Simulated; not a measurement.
**CdO: how the settings move a single-point run**

Aim: see which settings change the result for CdO, by how much, and at what cost. The cell is built on a prototype (zincblende) and needn't be the phase found in nature.

Method: reference: DFT, PBEsol, plane waves, PAW.

1 further run of the same task is left out (it didn't finish).

### Step 1. Starting point

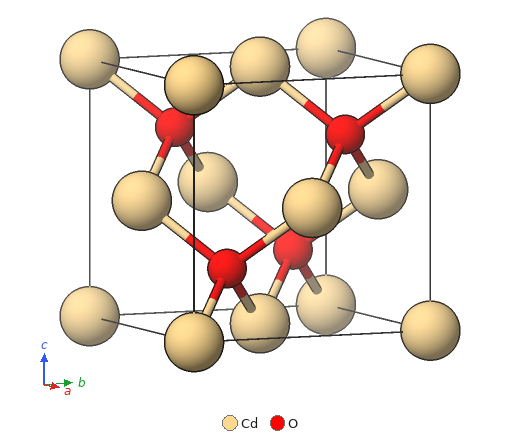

The starting structure, seen slightly off an axis (cadmium orange, oxygen red). Atoms on the faces are drawn again on the opposite ones. The cell drawn here is the conventional one.

Structure file:

```
CELL_PARAMETERS angstrom
0.00000 2.53572 2.53572
2.53572 0.00000 2.53572
2.53572 2.53572 0.00000
ATOMIC_POSITIONS crystal
Cd 0.00000 0.00000 0.00000
O 0.25000 0.25000 0.25000
```

### Step 2. The reference run

File input.yaml:

```yaml
crystal:
  lattice:
    - [0.0, 2.535717771, 2.535717771]
    - [2.535717771, 0.0, 2.535717771]
    - [2.535717771, 2.535717771, 0.0]
  atoms:
    - { symbol: Cd, position: [0.0, 0.0, 0.0] }
    - { symbol: O, position: [0.25, 0.25, 0.25] }
kpoints:
  mp_grid: { grid: [6, 6, 6] }
hamiltonian:
  xc: pbesol
scf:
  occupations: { method: fermi_dirac, width: 0.02 }
  n_extra_bands: 4
output:
  forces: true
  stress: true
  eigenvalues: true
```

On the command line:

```bash
$ dft run input.yaml --threads 4 --pin off --max-ram 3686MiB --backend cpu --events-out ev --progress --plain --runs-dir out
```

Log, shortened:

```text
Warning: RAYON_NUM_THREADS=4 ignored (pool sized by the plan → 4); use --threads N
scf.n_extra_bands = 4 over 13 filled bands (N_el = 26.0): the run solves 17 bands
[...]
Pseudopotentials: kind: paw
Pseudopotential: Cd, paw, valence charge 20, recommended cutoff 420 eV (normal), Cd.paw
Pseudopotential: O, paw, valence charge 6, recommended cutoff 420 eV (normal), O.paw
Functional definition: PBEsol
[...]
Crystal: 2 atoms, lattice volume = 32.609 Å³
Basis set: ecut = 420 eV, 609 PW (Γ), exchange–correlation on 48×48×48 points (8 copies of the dense FFT grid, shifted against one another)
Bands: 17, of which v1, the nominal top of the filled ones, is band 13 counted from 1 (12 counted from 0)
Symmetry: 24 space group operations
Space group: F-43m (ITA 216), of the structure as read, at distance tolerance 3.2e-5 Å
k-points: 16 of 216 (time reversal used)
[...]
SCF iter   1: F=—  HF=-8744.367563 eV  |F-HF|=—  |Δ(HF+E_count)|=         —  Δρ=1.48e-2  dr2=6.43e-2  ethr=1.77e-3  ⟨swp⟩=5.1  Hψ=1268  notcnv=0
[...]
SCF iter   6: F=-8744.352437 eV  HF=-8744.352437 eV  |F-HF|=2.94e-9  |Δ(HF+E_count)|=   7.70e-8  Δρ=4.06e-6  dr2=1.88e-9  ethr=2.93e-10  ⟨swp⟩=2.2  Hψ=915  notcnv=0
[...]
SCF converged after 6 iterations
Free energy (F): -8744.352437 eV
[...]
E sigma→0 (E₀):  -8744.352258 eV
Entropy (-TS):   -0.000358 eV (-0.179 meV/atom)
Fermi energy:    8.729754 eV
[...]
--- Forces (eV/Å), atoms counted from 1 ---
  atom   1  Cd     0.00000000    -0.00000000    -0.00000000
  atom   2  O      0.00000000    -0.00000000    -0.00000000
[...]
--- Stress (GPa, compression-positive) ---
       -1.176183       0.000000      -0.000000
        0.000000      -1.176183       0.000000
        0.000000       0.000000      -1.176183
  P = ⅓ Tr σ = -1.1762 GPa (-11.762 kbar)
--- Band table (eV; the first three rows and the last of 16) ---
  k-point 0: bands = ["-91.3024", "-52.4232", "-52.4232", "-52.4232", "-8.1136", "1.6845", "1.6845", "1.6845", "2.6248", "2.6248", "8.3317", "8.7158", "8.7158", "8.7158", "20.8838", "20.8838", "20.8838"]
[...]
```

Wall time 0.35 s (4 threads of an Arm CPU, shared host); peak memory 0.28 GiB.

### Step 3. Variant: occupations.method methfessel_paxton, occupations.width 0.5

input.yaml, as its differences from that of step 2:

```diff
@@ -13,3 +13,3 @@
 scf:
-  occupations: { method: fermi_dirac, width: 0.02 }
+  occupations: { method: methfessel_paxton, width: 0.5 }
   n_extra_bands: 4
```

On the command line:

```bash
$ dft run input.yaml --threads 4 --pin off --max-ram 3686MiB --backend cpu --events-out ev --progress --plain --runs-dir out
```

Log, shortened:

```text
Warning: RAYON_NUM_THREADS=4 ignored (pool sized by the plan → 4); use --threads N
scf.n_extra_bands = 4 over 13 filled bands (N_el = 26.0): the run solves 17 bands
[...]
Pseudopotentials: kind: paw
Pseudopotential: Cd, paw, valence charge 20, recommended cutoff 420 eV (normal), Cd.paw
Pseudopotential: O, paw, valence charge 6, recommended cutoff 420 eV (normal), O.paw
Functional definition: PBEsol
[...]
Crystal: 2 atoms, lattice volume = 32.609 Å³
Basis set: ecut = 420 eV, 609 PW (Γ), exchange–correlation on 48×48×48 points (8 copies of the dense FFT grid, shifted against one another)
Bands: 17, of which v1, the nominal top of the filled ones, is band 13 counted from 1 (12 counted from 0)
Symmetry: 24 space group operations
Space group: F-43m (ITA 216), of the structure as read, at distance tolerance 3.2e-5 Å
k-points: 16 of 216 (time reversal used)
[...]
Free energy (F): -8744.345342 eV
[...]
E sigma→0 (E₀):  -8744.350654 eV
Entropy (-TS):   0.021247 eV (10.624 meV/atom)
Fermi energy:    8.787049 eV
Step filling:    the computed levels leave a gap of 0.0000 eV = 0.0 smearing widths at the electron count; against every level under it full and every level over it empty, smearing changes F+E_penalty+E_count by +6.743 meV and its σ→0 estimate by +1.431 meV
[...]
--- Forces (eV/Å), atoms counted from 1 ---
  atom   1  Cd     0.00000000    -0.00000000    -0.00000000
  atom   2  O      0.00000000    -0.00000000    -0.00000000
[...]
--- Stress (GPa, compression-positive) ---
       -1.297001       0.000000      -0.000000
        0.000000      -1.297001       0.000000
       -0.000000       0.000000      -1.297001
  P = ⅓ Tr σ = -1.2970 GPa (-12.970 kbar)
--- Band table (eV; the first three rows and the last of 16) ---
  k-point 0: bands = ["-91.3052", "-52.4259", "-52.4259", "-52.4259", "-8.1157", "1.6825", "1.6825", "1.6825", "2.6229", "2.6229", "8.3312", "8.7133", "8.7133", "8.7133", "20.8834", "20.8834", "20.8834"]
[...]
```

It took 0.37 s on 4 threads of an Arm CPU, shared host; peak memory 0.28 GiB.

Changing the smearing moves the energy by +0.8 meV/atom (σ→0 values).

### Step 4. A run with other settings

input.yaml, as its differences from that of step 2:

```diff
@@ -13,3 +13,3 @@
 scf:
-  occupations: { method: fermi_dirac, width: 0.02 }
+  occupations: { method: fixed }
   n_extra_bands: 4
```

On the command line:

```bash
$ dft run input.yaml --threads 4 --pin off --max-ram 3686MiB --backend cpu --events-out ev --progress --plain --runs-dir out
```

Log, shortened:

```text
Warning: RAYON_NUM_THREADS=4 ignored (pool sized by the plan → 4); use --threads N
scf.n_extra_bands = 4 over 13 filled bands (N_el = 26.0): the run solves 17 bands
[...]
Pseudopotentials: kind: paw
Pseudopotential: Cd, paw, valence charge 20, recommended cutoff 420 eV (normal), Cd.paw
Pseudopotential: O, paw, valence charge 6, recommended cutoff 420 eV (normal), O.paw
Functional definition: PBEsol
[...]
Crystal: 2 atoms, lattice volume = 32.609 Å³
Basis set: ecut = 420 eV, 609 PW (Γ), exchange–correlation on 48×48×48 points (8 copies of the dense FFT grid, shifted against one another)
Bands: 17, of which v1, the nominal top of the filled ones, is band 13 counted from 1 (12 counted from 0)
Symmetry: 24 space group operations
Space group: F-43m (ITA 216), of the structure as read, at distance tolerance 3.2e-5 Å
k-points: 16 of 216 (time reversal used)
[...]
SCF iter   1: F=—  HF=-8744.367209 eV  |F-HF|=—  |Δ(HF+E_count)|=         —  Δρ=1.48e-2  dr2=6.43e-2  ethr=1.77e-3  ⟨swp⟩=4.2  Hψ=1082  notcnv=0  defer=31
[...]
SCF iter   6: F=-8744.352083 eV  HF=-8744.352083 eV  |F-HF|=3.02e-9  |Δ(HF+E_count)|=   7.18e-8  Δρ=4.03e-6  dr2=1.82e-9  ethr=2.80e-10  ⟨swp⟩=4.2  Hψ=1220  notcnv=0
WARN: a fill by count may have filled part of one level: at k-index 0 the highest filled band, 8.715816 eV, and the lowest empty band, 8.715816 eV, stand 1.954e-14 eV apart, within the solve's uncertainty, 3.162e-4 eV. If they are one level, whatever splits it, however little, can move [...]
SCF converged after 6 iterations
Free energy (F): -8744.352083 eV
[...]
E sigma→0 (E₀):  -8744.352083 eV
Fermi energy:    8.715816 eV
[...]
--- Forces (eV/Å), atoms counted from 1 ---
  atom   1  Cd     0.00000000    -0.00000000    -0.00000000
  atom   2  O      0.00000000    -0.00000000    -0.00000000
[...]
--- Stress (GPa, compression-positive) ---
       -1.176208       0.000000      -0.000000
        0.000000      -1.176208       0.000000
       -0.000000       0.000000      -1.176208
  P = ⅓ Tr σ = -1.1762 GPa (-11.762 kbar)
--- Band table (eV; the first three rows and the last of 16) ---
  k-point 0: bands = ["-91.3024", "-52.4232", "-52.4232", "-52.4232", "-8.1136", "1.6845", "1.6845", "1.6845", "2.6248", "2.6248", "8.3317", "8.7158", "8.7158", "8.7158", "20.8838", "20.8838", "20.8838"]
[...]
```

Run time: 0.41 s. Hardware: 4 threads of an Arm CPU, shared host; peak memory 0.28 GiB.

### Step 5. Can this result be trusted?

The program finished normally, with warnings (unresolved pair at count). Its log warns: «a fill by count may have filled part of one level: at k-index 0 the highest filled band, 8.715816 eV, and the lowest empty band, 8.715816 eV, stand 1.954e-14 eV apart ...»

Look at the input: scf.occupations.method is fixed; scf.occupations.width is missing. The risk: fixed occupations where they can't hold. It still converged here, which does not make the setting sound.

The way back: set scf.occupations.method to fermi_dirac and scf.occupations.width to 0.02.

Changing the smearing hardly moves the energy: +0.1 meV/atom.

### Step 6. Changing settings: dispersion d3bj

input.yaml, as its differences from that of step 2:

```diff
@@ -12,2 +12,3 @@
   xc: pbesol
+  dispersion: d3bj
 scf:
```

On the command line:

```bash
$ dft run input.yaml --threads 4 --pin off --max-ram 3686MiB --backend cpu --events-out ev --progress --plain --runs-dir out
```

Log, shortened:

```text
Warning: RAYON_NUM_THREADS=4 ignored (pool sized by the plan → 4); use --threads N
scf.n_extra_bands = 4 over 13 filled bands (N_el = 26.0): the run solves 17 bands
[...]
Pseudopotentials: kind: paw
Pseudopotential: Cd, paw, valence charge 20, recommended cutoff 420 eV (normal), Cd.paw
Pseudopotential: O, paw, valence charge 6, recommended cutoff 420 eV (normal), O.paw
Functional definition: PBEsol
[...]
Crystal: 2 atoms, lattice volume = 32.609 Å³
Basis set: ecut = 420 eV, 609 PW (Γ), exchange–correlation on 48×48×48 points (8 copies of the dense FFT grid, shifted against one another)
Bands: 17, of which v1, the nominal top of the filled ones, is band 13 counted from 1 (12 counted from 0)
Symmetry: 24 space group operations
Space group: F-43m (ITA 216), of the structure as read, at distance tolerance 3.2e-5 Å
k-points: 16 of 216 (time reversal used)
[...]
SCF iter   1: F=—  HF=-8744.768597 eV  |F-HF|=—  |Δ(HF+E_count)|=         —  Δρ=1.48e-2  dr2=6.43e-2  ethr=1.77e-3  ⟨swp⟩=5.1  Hψ=1268  notcnv=0
[...]
SCF iter   6: F=-8744.753472 eV  HF=-8744.753472 eV  |F-HF|=2.94e-9  |Δ(HF+E_count)|=   7.70e-8  Δρ=4.06e-6  dr2=1.88e-9  ethr=2.93e-10  ⟨swp⟩=2.2  Hψ=915  notcnv=0
[...]
SCF converged after 6 iterations
Free energy (F): -8744.753472 eV
[...]
E sigma→0 (E₀):  -8744.753293 eV
Entropy (-TS):   -0.000358 eV (-0.179 meV/atom)
Fermi energy:    8.729754 eV
[...]
--- Forces (eV/Å), atoms counted from 1 ---
  atom   1  Cd     0.00000000    -0.00000000    -0.00000000
  atom   2  O      0.00000000    -0.00000000    -0.00000000
[...]
--- Stress (GPa, compression-positive) ---
       -3.193791       0.000000       0.000000
       -0.000000      -3.193791       0.000000
       -0.000000       0.000000      -3.193791
  P = ⅓ Tr σ = -3.1938 GPa (-31.938 kbar)
--- Band table (eV; the first three rows and the last of 16) ---
  k-point 0: bands = ["-91.3024", "-52.4232", "-52.4232", "-52.4232", "-8.1136", "1.6845", "1.6845", "1.6845", "2.6248", "2.6248", "8.3317", "8.7158", "8.7158", "8.7158", "20.8838", "20.8838", "20.8838"]
[...]
```

Wall time 0.36 s (4 threads of an Arm CPU, shared host); peak memory 0.28 GiB.

The energy moves by -200.5 meV/atom, nearly all of it the dispersion term itself (-200.5 meV/atom); that offset belongs to the model and is no gain or loss of stability; the pressure goes from -1.2 to -3.2 GPa.

### Step 7. Changed: occupations.method cold, occupations.width 0.05

input.yaml, as its differences from that of step 2:

```diff
@@ -13,3 +13,3 @@
 scf:
-  occupations: { method: fermi_dirac, width: 0.02 }
+  occupations: { method: cold, width: 0.05 }
   n_extra_bands: 4
```

On the command line:

```bash
$ dft run input.yaml --threads 4 --pin off --max-ram 3686MiB --backend cpu --events-out ev --progress --plain --runs-dir out
```

Log, shortened:

```text
Warning: RAYON_NUM_THREADS=4 ignored (pool sized by the plan → 4); use --threads N
scf.n_extra_bands = 4 over 13 filled bands (N_el = 26.0): the run solves 17 bands
[...]
Pseudopotentials: kind: paw
Pseudopotential: Cd, paw, valence charge 20, recommended cutoff 420 eV (normal), Cd.paw
Pseudopotential: O, paw, valence charge 6, recommended cutoff 420 eV (normal), O.paw
Functional definition: PBEsol
[...]
Crystal: 2 atoms, lattice volume = 32.609 Å³
Basis set: ecut = 420 eV, 609 PW (Γ), exchange–correlation on 48×48×48 points (8 copies of the dense FFT grid, shifted against one another)
Bands: 17, of which v1, the nominal top of the filled ones, is band 13 counted from 1 (12 counted from 0)
Symmetry: 24 space group operations
Space group: F-43m (ITA 216), of the structure as read, at distance tolerance 3.2e-5 Å
k-points: 16 of 216 (time reversal used)
[...]
Free energy (F): -8744.352253 eV
[...]
E sigma→0 (E₀):  -8744.352197 eV
Entropy (-TS):   -0.000168 eV (-0.084 meV/atom)
Fermi energy:    8.733871 eV
Step filling:    the computed levels leave a gap of 0.0000 eV = 0.0 smearing widths at the electron count; against every level under it full and every level over it empty, smearing changes F+E_penalty+E_count by -0.170 meV and its σ→0 estimate by -0.114 meV
[...]
--- Forces (eV/Å), atoms counted from 1 ---
  atom   1  Cd     0.00000000    -0.00000000    -0.00000000
  atom   2  O      0.00000000    -0.00000000    -0.00000000
[...]
--- Stress (GPa, compression-positive) ---
       -1.176236      -0.000000      -0.000000
        0.000000      -1.176236       0.000000
        0.000000       0.000000      -1.176236
  P = ⅓ Tr σ = -1.1762 GPa (-11.762 kbar)
--- Band table (eV; the first three rows and the last of 16) ---
  k-point 0: bands = ["-91.3023", "-52.4232", "-52.4232", "-52.4232", "-8.1136", "1.6845", "1.6845", "1.6845", "2.6248", "2.6248", "8.3317", "8.7158", "8.7158", "8.7158", "20.8838", "20.8838", "20.8838"]
[...]
```

Run time: 0.38 s. Hardware: 4 threads of an Arm CPU, shared host; peak memory 0.28 GiB.

Changing the smearing leaves the energy as it was (0.0 meV/atom).

### Step 8. A run with other settings

input.yaml, as its differences from that of step 2:

```diff
@@ -15,2 +15,4 @@
   n_extra_bands: 4
+  convergence: { dr2_threshold: 0.0001 }
+  max_iter: 65
 output:
```

On the command line:

```bash
$ dft run input.yaml --threads 4 --pin off --max-ram 3686MiB --backend cpu --events-out ev --progress --plain --runs-dir out
```

Log, shortened:

```text
Warning: scf.convergence.dr2_threshold = 1e-4 eV is looser than this run's default, which is 1e-7 eV or tighter. The error in the forces grows as the threshold's square root, so leave the key out unless less accurate forces are enough
Warning: output.stress: scf.convergence.dr2_threshold = 1e-4 eV is looser than the 2e-10 eV advised for a printed stress (1e-10 eV for each atom of the cell: 2). What an SCF threshold leaves in a stress goes as its square root, and in the free energy as the threshold itself, and one [...]
Warning: RAYON_NUM_THREADS=4 ignored (pool sized by the plan → 4); use --threads N
scf.n_extra_bands = 4 over 13 filled bands (N_el = 26.0): the run solves 17 bands
[...]
Pseudopotentials: kind: paw
Pseudopotential: Cd, paw, valence charge 20, recommended cutoff 420 eV (normal), Cd.paw
Pseudopotential: O, paw, valence charge 6, recommended cutoff 420 eV (normal), O.paw
Functional definition: PBEsol
[...]
Crystal: 2 atoms, lattice volume = 32.609 Å³
Basis set: ecut = 420 eV, 609 PW (Γ), exchange–correlation on 48×48×48 points (8 copies of the dense FFT grid, shifted against one another)
Bands: 17, of which v1, the nominal top of the filled ones, is band 13 counted from 1 (12 counted from 0)
Symmetry: 24 space group operations
Space group: F-43m (ITA 216), of the structure as read, at distance tolerance 3.2e-5 Å
k-points: 16 of 216 (time reversal used)
[...]
SCF iter   1: F=—  HF=-8744.367563 eV  |F-HF|=—  |Δ(HF+E_count)|=         —  Δρ=1.48e-2  dr2=6.43e-2  ethr=1.77e-3  ⟨swp⟩=5.1  Hψ=1268  notcnv=0
[...]
SCF iter   6: F=-8744.352437 eV  HF=-8744.352437 eV  |F-HF|=3.10e-9  |Δ(HF+E_count)|=   7.83e-8  Δρ=3.91e-6  dr2=1.75e-9  ethr=2.87e-10  ⟨swp⟩=1.0  Hψ=722  notcnv=0
[...]
SCF converged after 6 iterations
Free energy (F): -8744.352437 eV
[...]
E sigma→0 (E₀):  -8744.352258 eV
Entropy (-TS):   -0.000358 eV (-0.179 meV/atom)
Fermi energy:    8.729757 eV
[...]
--- Forces (eV/Å), atoms counted from 1 ---
  atom   1  Cd     0.00000000    -0.00000000     0.00000000
  atom   2  O      0.00000000    -0.00000000     0.00000000
[...]
--- Stress (GPa, compression-positive) ---
       -1.176159       0.000000      -0.000000
        0.000000      -1.176159       0.000000
       -0.000000       0.000000      -1.176159
  P = ⅓ Tr σ = -1.1762 GPa (-11.762 kbar)
--- Band table (eV; the first three rows and the last of 16) ---
  k-point 0: bands = ["-91.3023", "-52.4232", "-52.4232", "-52.4232", "-8.1136", "1.6845", "1.6845", "1.6845", "2.6248", "2.6248", "8.3317", "8.7158", "8.7158", "8.7158", "20.8838", "20.8838", "20.8838"]
[...]
```

Wall time 0.39 s (4 threads of an Arm CPU, shared host); peak memory 0.28 GiB.

### Step 9. Can this result be trusted?

This run ends as converged, with warnings (force scf threshold loose, stress scf threshold loose). Its log warns: «scf.convergence.dr2_threshold = 1e-4 eV is looser than this run's default, which is 1e-7 eV or tighter. The error in the forces grows as the threshold's square root ...»

The threshold asked is loose, but the program put off the close and ended at dr2 = 1.7e-9, so little accuracy was lost here.

To undo it: delete scf.convergence.dr2_threshold (the default then holds).

Energy and cycle count are those of the reference, so the change (convergence setting) left the result and the number of cycles as they were.

### Step 10. Variant: eigensolver.kind dense

input.yaml, as its differences from that of step 2:

```diff
@@ -15,2 +15,3 @@
   n_extra_bands: 4
+  eigensolver: { kind: dense }
 output:
```

On the command line:

```bash
$ dft run input.yaml --threads 4 --pin off --max-ram 3686MiB --backend cpu --events-out ev --progress --plain --runs-dir out
```

Log, shortened:

```text
Warning: RAYON_NUM_THREADS=4 ignored (pool sized by the plan → 4); use --threads N
scf.n_extra_bands = 4 over 13 filled bands (N_el = 26.0): the run solves 17 bands
[...]
Pseudopotentials: kind: paw
Pseudopotential: Cd, paw, valence charge 20, recommended cutoff 420 eV (normal), Cd.paw
Pseudopotential: O, paw, valence charge 6, recommended cutoff 420 eV (normal), O.paw
Functional definition: PBEsol
[...]
Crystal: 2 atoms, lattice volume = 32.609 Å³
Basis set: ecut = 420 eV, 609 PW (Γ), exchange–correlation on 48×48×48 points (8 copies of the dense FFT grid, shifted against one another)
Bands: 17, of which v1, the nominal top of the filled ones, is band 13 counted from 1 (12 counted from 0)
Symmetry: 24 space group operations
Space group: F-43m (ITA 216), of the structure as read, at distance tolerance 3.2e-5 Å
k-points: 16 of 216 (time reversal used)
[...]
Eigensolver: Dense (16 Hₖ)
[...]
SCF iter   1: F=—  HF=-8744.368291 eV  |F-HF|=—  |Δ(HF+E_count)|=         —  Δρ=1.50e-2  dr2=6.59e-2  ethr=1.00e-1
[...]
SCF iter   6: F=-8744.352437 eV  HF=-8744.352437 eV  |F-HF|=1.95e-9  |Δ(HF+E_count)|=   8.79e-8  Δρ=2.58e-6  dr2=9.46e-10  ethr=2.16e-10
[...]
SCF converged after 6 iterations
Free energy (F): -8744.352437 eV
[...]
E sigma→0 (E₀):  -8744.352258 eV
Entropy (-TS):   -0.000358 eV (-0.179 meV/atom)
Fermi energy:    8.729757 eV
[...]
--- Forces (eV/Å), atoms counted from 1 ---
  atom   1  Cd     0.00000000    -0.00000000     0.00000000
  atom   2  O      0.00000000    -0.00000000    -0.00000000
[...]
--- Stress (GPa, compression-positive) ---
       -1.176067       0.000000      -0.000000
        0.000000      -1.176067       0.000000
       -0.000000       0.000000      -1.176067
  P = ⅓ Tr σ = -1.1761 GPa (-11.761 kbar)
--- Band table (eV; the first three rows and the last of 16) ---
  k-point 0: bands = ["-91.3024", "-52.4232", "-52.4232", "-52.4232", "-8.1136", "1.6845", "1.6845", "1.6845", "2.6248", "2.6248", "8.3317", "8.7158", "8.7158", "8.7158", "20.8838", "20.8838", "20.8838"]
[...]
```

Wall time 5.6 s (4 threads of an Arm CPU, shared host); peak memory 0.47 GiB.

Energy and cycle count are those of the reference, so the change (solver) left the result and the number of cycles as they were.

### Step 11. Side by side

```csv
run,ending,energy change,pressure (GPa),gap (eV),force (eV/Å),cycles,time
reference,converged,0,-1.2,0.00,0.00,6,0.35 s
"1: occupations.method methfessel_paxton, occupations.width 0.5",converged,+0.8 meV/atom (σ→0),-1.3,0.00,0.00,6,0.37 s
"2: occupations.method fixed, width left out",converged,+0.1 meV/atom (σ→0),-1.2,0.00,0.00,6,0.41 s
3: dispersion d3bj,converged,-200.5 meV/atom (offset of the dispersion model),-3.2,0.00,0.00,6,0.36 s
"4: occupations.method cold, occupations.width 0.05",converged,0.0 meV/atom (σ→0),-1.2,0.00,0.00,6,0.38 s
5: dr2_threshold 0.0001,converged,0.0 meV/atom,-1.2,0.00,0.00,6,0.39 s
6: eigensolver.kind dense,converged,0.0 meV/atom,-1.2,0.00,0.00,6,5.6 s
```

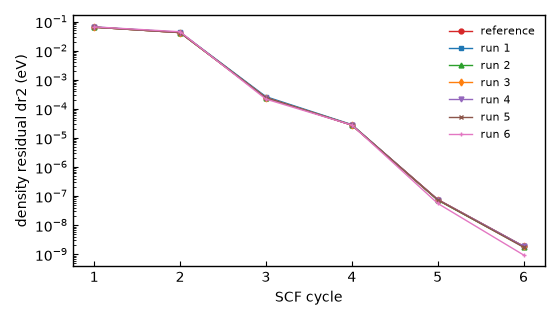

Residual by cycle in the longest SCF loop of each run; runs are numbered as in the table.

Semilocal functionals close small gaps, so the missing gap need not be the real solid's. Of the variants the dearest is «eigensolver.kind dense» (5.6 s), the cheapest «dispersion d3bj» (0.36 s), on a shared host.
